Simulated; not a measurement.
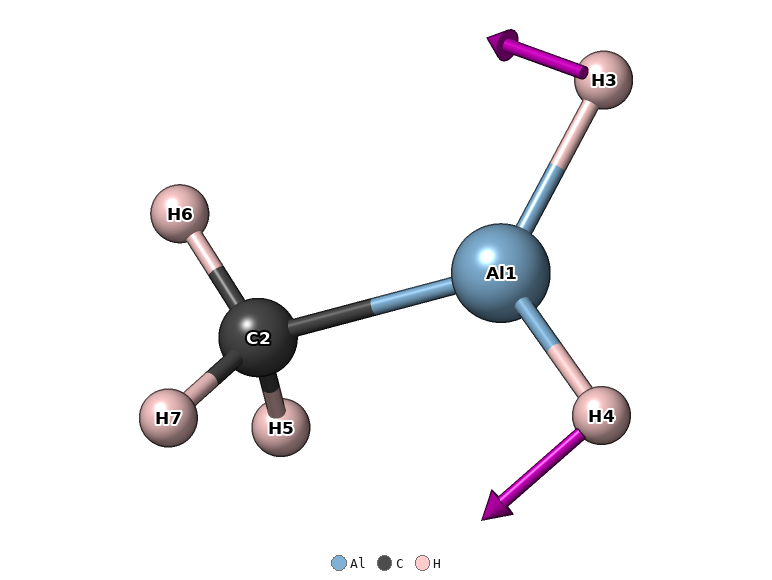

The arrows show one normal mode. Harmonic vibrations computed with RKS PBE0-D4/def2-TZVP at a stationary point of the same level. It is a saddle point of order 1.

Question: Describe the motion.

Answer: Mostly H–Al–H bending.

Question: Estimate its harmonic wavenumber.

Answer: 800 cm⁻¹; it is mode 7 of 15 counted from the lowest.

A run of the PBE0-D4/def2-TZVP vibrational analysis behind this (7 atoms in its input) needed 14 s on 4 threads of Arm Neoverse V2. The host was shared, and the program was a development build.
